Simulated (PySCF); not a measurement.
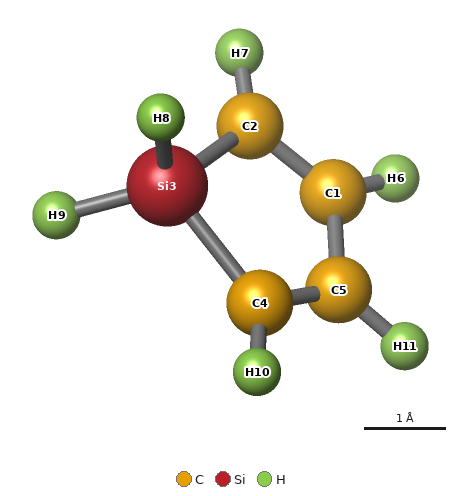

Figure 1. The input geometry (ball-and-stick view, seen at a tilt; atoms are numbered from 1 in the order of the input). Bond lengths as drawn: C–C 1.34 to 1.48 Å, C–H 1.09 Å, C–Si 1.87 Å and H–Si 1.49 Å.

Frequency calculation, with input and output: C$_{4}$H$_{6}$Si

System: C$_{4}$H$_{6}$Si, SMILES C1=C[SiH2]C=C1.
Method: PBE0/pcSseg-1 displacements along normal modes, gas phase (PySCF 2.14.0).

The input sets isotopic masses.

Input:
```
{"job": {"xc": "PBE0", "basis": "pcSseg-1", "grid": 2, "temperatures": [100, 350], "kind": "vib", "mass_numbers": [12, 12, 28, 12, 12, 1, 1, 1, 1, 1, 1]}, "charge": 0, "multiplicity": 1}
C      1.013656    -0.879240     0.052487
C     -0.252395    -1.313796     0.178748
Si    -1.358521     0.189695     0.039321
C      0.102059     1.337161    -0.192237
C      1.207925     0.573563    -0.150945
H      1.882357    -1.537812     0.092935
H     -0.493894    -2.362005     0.331187
H     -2.286085     0.150465    -1.127562
H     -2.155864     0.468162     1.268235
H      0.144560     2.412991    -0.337436
H      2.217899     0.971497    -0.258587
```

The first line tells a small driver script what to run in PySCF; the rest is the geometry in Å.

Launched with:
```bash
OMP_NUM_THREADS=1 python <driver script> task.json out
```

What the program printed:
```
mode    cm-1    km/mol   phi_rrr   E(+)/cm-1  E(-)/cm-1
  1    245.98     0.40       1.1      45.94      46.03
  2    377.66     0.00      -0.3      68.67      68.83
  3    498.33    17.17       1.0      89.71      89.64
  4    547.65     3.12      -0.5      99.11      98.99
  5    626.50     2.14      -0.3     112.81     112.87
  6    679.77     0.00      -0.4     122.72     122.73
  7    704.50    12.08       1.6     127.24     127.18
  8    739.98   202.41       0.3     134.57     134.32
  9    759.93     0.13    -109.5     132.97     140.86
 10    772.75     0.00      -0.3     140.28     140.76
 11    889.13    84.01       0.3     160.10     160.20
 12    938.50    62.27      19.7     169.80     168.37
 13    968.16    49.61    -119.8     170.11     178.74
 14   1004.70     0.00       0.4     181.75     181.72
 15   1008.23     0.37       0.3     182.16     182.29
 16   1109.77    11.90     -16.9     199.78     200.99
 17   1119.61     3.51      -0.5     201.93     201.98
 18   1304.09     4.87       0.1     235.11     234.98
 19   1368.24    15.88      34.2     247.71     245.24
 20   1570.78     3.92    -297.0     272.36     293.74
 21   1637.72     1.99       0.3     295.08     295.08
 22   2240.54   111.28      32.2     406.02     403.77
 23   2243.56    98.98    -857.5     374.49     436.16
 24   3161.75     8.82      24.8     572.71     570.92
 25   3175.91    19.96   -1266.3     528.69     619.74
 26   3223.78     1.45     110.9     586.79     578.83
 27   3225.24     1.51   -1298.3     536.33     629.66
```

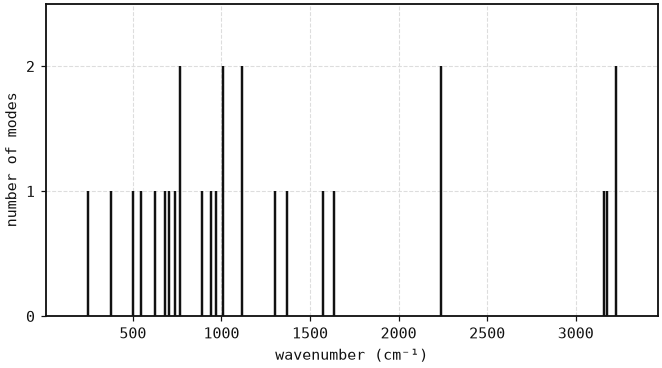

Figure 2. Harmonic vibrational wavenumbers from the force constants; neighbouring modes closer than 14 cm⁻¹ are counted in one stick. 27 modes from 246 to 3225 cm⁻¹, none imaginary.

Key numbers:

| quantity | value |
| --- | --- |
| outcome | converged |
| wavenumbers, lowest and highest | 246 and 3225 cm⁻¹ |
| hardware | 1 CPU thread, shared host |
| wall time | 10 min |
| peak memory | 0.56 GiB |

Hardware: one thread of Intel Xeon Platinum 8488C. The machine was shared with other jobs.
